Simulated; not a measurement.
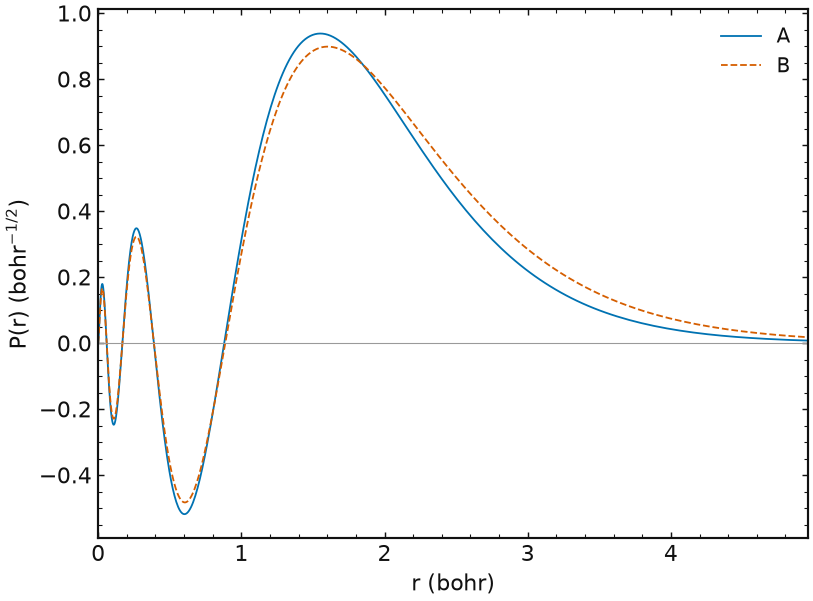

Two charge states of uranium were computed: U³⁺ in [Rn] 5f3 (high spin); U⁵⁺ in [Rn] 5f1 (high spin). All numbers are computed, not measured: scalar-relativistic Kohn-Sham, r2SCAN, spin-polarised, spherical densities, finite nucleus (the in-house radial solver).

The plot shows P(r) = r R(r) of the 6p up orbital in both runs (large components where relativistic).

**Assign A and B.**

A is U⁵⁺ in [Rn] 5f1 (high spin) (⟨r⟩ = 1.67 bohr, eigenvalue −72.6 eV); B is U³⁺ in [Rn] 5f3 (high spin) (⟨r⟩ = 1.77 bohr, eigenvalue −46.8 eV). Fewer electrons screen less, so the orbital shrinks.

Timing: of two timed runs behind this, the shorter took 0.28 s of wall time and the longer 0.31 s, on one thread (processor not recorded).
